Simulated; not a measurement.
# Calculations on SiNH7O

**1. Relaxation**

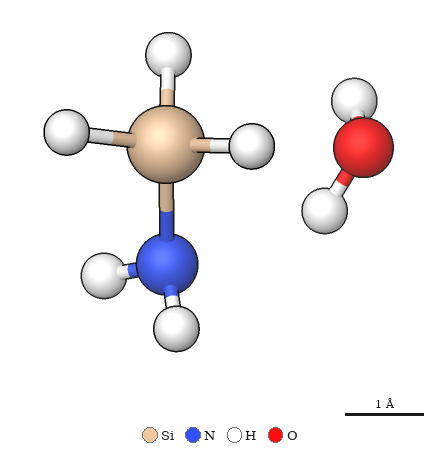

Starting structure of SiNH7O. The picture is a ball-and-stick view, seen at a tilt.

The run was meant to prepare an end point of a later path (reaction) calculation, from a guessed geometry; whether the relaxed structure still is that end point isn't judged here.

Theory: RKS B3LYP/6-31G*.

Input
```yaml
crystal:
  periodic: [false, false, false]
  atoms:
    - { symbol: Si, position_ang: [-0.095585, 0.206869, 0.182136] }
    - { symbol: "N", position_ang: [-0.053069, 0.083716, 1.975758] }
    - { symbol: H, position_ang: [-0.959581, 0.159005, 2.430712] }
    - { symbol: H, position_ang: [0.575852, 0.749624, 2.418154] }
    - { symbol: H, position_ang: [1.288844, 0.314853, -0.321365] }
    - { symbol: H, position_ang: [-0.819216, 1.443271, -0.263803] }
    - { symbol: H, position_ang: [-0.869716, -0.930159, -0.372518] }
    - { symbol: O, position_ang: [1.344063, -2.231897, 0.756656] }
    - { symbol: H, position_ang: [0.704116, -2.940817, 0.59786] }
    - { symbol: H, position_ang: [1.056991, -1.843766, 1.619411] }
basis:
  gaussian: { orbitals: "6-31G*" }
hamiltonian:
  xc: b3lyp
relax:
  f_tol: 0.03
  max_steps: 50
output:
  orbitals: {}
```

Launched with:
```bash
dft run input.yaml --threads 1 --pin off --max-ram 2048MiB --backend cpu --events-out ev --progress --plain --runs-dir out
```

**What does the optimiser find from here?**

The atom that moves furthest after the best rigid fit is O8 (0.49 Å). By element the largest moves are O 0.49 Å, H 0.45 Å, Si 0.24 Å, N 0.22 Å. Some distances before and after: Si1–N2 1.798 → 1.761 Å, O8–H10 0.989 → 0.980 Å, Si1–H6 1.500 → 1.494 Å. Among the angles between lasting bonds that change: N2–Si1–H6 111.4° → 114.6°, H5–Si1–H7 114.7° → 111.5°, H6–Si1–H7 105.6° → 107.6°. The energy falls by 13.4 kJ/mol in 7 accepted moves (8 points after the start). The largest force component goes from 0.66 to 0.011 eV/Å. The line search rejected the trial step at point 5 of the run, counted from 0. Cost: 25 s on 1 thread of Arm Neoverse V1 (shared host), peak memory 0.13 GiB.

The structure at the end:

```xyz
10

Si   -0.1847    0.4150    0.0917
N    -0.0037   -0.0216    1.7876
H    -0.8590   -0.1261    2.3262
H     0.6492    0.5454    2.3217
H     1.1748    0.5151   -0.4864
H    -0.8935    1.7088   -0.1460
H    -0.9758   -0.6567   -0.5623
O     1.4822   -2.4889    1.1539
H     0.7892   -3.1453    0.9896
H     0.9940   -1.7350    1.5469
```

After the run, drawn alike:

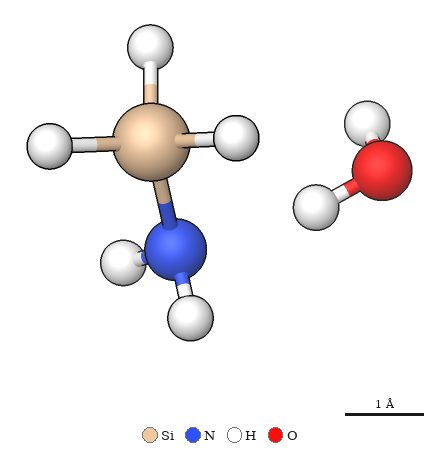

Limits of the set-up: the start holds two separate molecules, 2.3 Å apart at their closest, whose relative position is a soft coordinate and is computed without a dispersion correction.

**2. Relaxation**

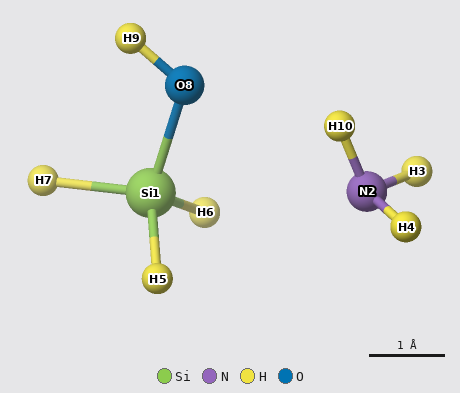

Starting structure of SiNH$_{7}$O. The picture is a ball-and-stick view, seen at a tilt.

The run was meant to prepare an end point of a later path (reaction) calculation, from a guessed geometry; whether the relaxed structure still is that end point isn't judged here.

These are results of RKS B3LYP/6-31G* in the program, not measurements.

Input file:
```yaml
crystal:
  periodic: [false, false, false]
  atoms:
    - { symbol: Si, position_ang: [0.06908, -0.477011, -0.405497] }
    - { symbol: "N", position_ang: [0.342422, 0.191944, 2.525138] }
    - { symbol: H, position_ang: [-0.519305, 0.267102, 3.063631] }
    - { symbol: H, position_ang: [1.071264, 0.651012, 3.069461] }
    - { symbol: H, position_ang: [1.218778, 0.45759, -0.394259] }
    - { symbol: H, position_ang: [-1.194838, 0.21814, -0.070126] }
    - { symbol: H, position_ang: [-0.070521, -0.982859, -1.811792] }
    - { symbol: O, position_ang: [0.331497, -1.842347, 0.541449] }
    - { symbol: H, position_ang: [0.348882, -2.655846, 0.02035] }
    - { symbol: H, position_ang: [0.575442, -0.817025, 2.484645] }
basis:
  gaussian: { orbitals: "6-31G*" }
hamiltonian:
  xc: b3lyp
relax:
  f_tol: 0.03
  max_steps: 50
```

Launched with:
```bash
dft run input.yaml --threads 1 --pin off --max-ram 2048MiB --backend cpu --events-out ev --progress --plain --runs-dir out
```

### What does the optimiser find from here?

Over 8 accepted moves (9 points after the start) the energy falls by 0.037 eV. The largest force component goes from 0.71 to 0.021 eV/Å. The line search rejected the trial step at point 5 of the run, counted from 0. The atom that moves furthest after the best rigid fit is H4 (0.47 Å). By element the largest moves are H 0.47 Å, N 0.25 Å, Si 0.24 Å, O 0.11 Å. Near-neighbour distances that change, for instance: Si1–N2 3.018 → 2.546 Å, N2–H10 1.036 → 1.017 Å, Si1–H7 1.501 → 1.512 Å, Si1–O8 1.682 → 1.692 Å. Bond angles that change, for instance: H7–Si1–O8 105.6° → 101.1°, H5–Si1–O8 112.7° → 116.6°, H5–Si1–H7 107.0° → 103.4°.

History of the run:

| step | E − E(0), eV | largest force component, eV/Å | note |
| --- | --- | --- | --- |
| 0 | 0.0000 | 0.7114 |  |
| 1 | -0.0085 | 0.3755 |  |
| 2 | -0.0151 | 0.3847 |  |
| 3 | -0.0205 | 0.3575 |  |
| 4 | -0.0263 | 0.3924 |  |
| 5 | -0.0245 | 0.2067 | rejected |
| 6 | -0.0343 | 0.1171 |  |
| 7 | -0.0368 | 0.0785 |  |
| 8 | -0.0371 | 0.0525 |  |
| 9 | -0.0374 | 0.0212 |  |

The structure at the end:

```xyz
10

Si    0.0885   -0.4465   -0.1670
N     0.3155    0.0461    2.3210
H    -0.5353    0.3376    2.7980
H     1.0583    0.6834    2.6009
H     1.2332    0.5005   -0.1710
H    -1.2110    0.2210    0.1033
H    -0.0261   -0.8632   -1.6159
O     0.3451   -1.9408    0.5839
H     0.3489   -2.6421   -0.0833
H     0.5555   -0.8853    2.6531
```

The end point in the same view:

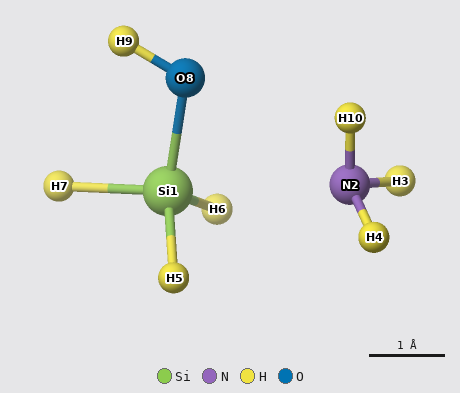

Limits of the set-up: the start holds two separate molecules, 2.2 Å apart at their closest, whose relative position is a soft coordinate and is computed without a dispersion correction.

**3. Path**

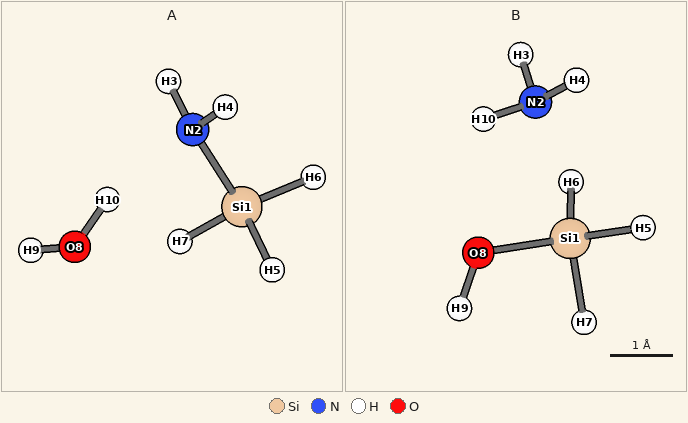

The two relaxed end points of a path for SiNH7O. The picture is a ball-and-stick view, seen at a tilt.

All numbers below come from an electronic-structure code, RKS B3LYP/6-31G*.

Run with 5 movable images; climbing image; force threshold 0.05 eV/Å; iteration limit 60.

Start:
```xyz
10

Si   -0.1833    0.4154    0.0914
N    -0.0060   -0.0224    1.7874
H    -0.8626   -0.1277    2.3240
H     0.6454    0.5446    2.3235
H     1.1776    0.5166   -0.4834
H    -0.8922    1.7090   -0.1470
H    -0.9723   -0.6563   -0.5652
O     1.4827   -2.4884    1.1554
H     0.7903   -3.1451    0.9890
H     0.9931   -1.7351    1.5478
```

End:
```xyz
10

Si    0.0274   -0.4528   -0.1581
N     0.3707    0.0508    2.3142
H    -0.4640    0.3063    2.8381
H     1.1002    0.7194    2.5537
H     1.1289    0.5419   -0.2240
H    -1.2823    0.1591    0.1847
H    -0.1495   -0.8751   -1.5991
O     0.3883   -1.9344    0.5750
H     0.3849   -2.6353   -0.0925
H     0.6680   -0.8692    2.6310
```

**Predict the minimum-energy path and its barrier.**

Forward barrier 97.7 kJ/mol, backward barrier 138.3 kJ/mol, with image 3 at the top; the reaction energy is −40.6 kJ/mol. Breaking: O8–H10 (0.98 → 1.29 at the top → 2.33 Å), Si1–N2 (1.76 → 1.92 at the top → 2.55 Å). Forming: N2–H10 (2.00 → 1.22 at the top → 1.02 Å), Si1–O8 (3.51 → 2.04 at the top → 1.69 Å). The band is converged. At the top, the vibrational analysis gives one imaginary mode (1080i cm⁻¹), as a transition state must have.

Energies of the converged images:

```tsv
image	path (Å)	E (kJ/mol)
0	0.00	0.0
1	0.65	2.9
2	1.29	31.0
3	1.94	97.7
4	2.82	35.4
5	3.71	-22.2
6	4.59	-40.6
```

The geometry at the top of the path:

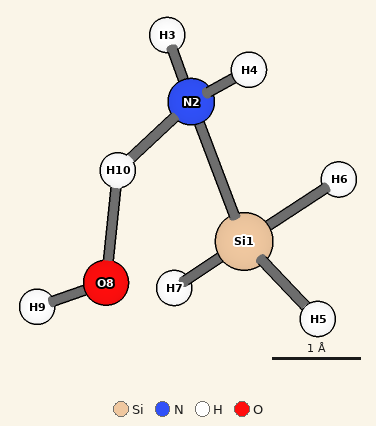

Cost: 2.2 min on 1 thread of Arm Neoverse V1, on a shared host, peak memory 0.12 GiB.
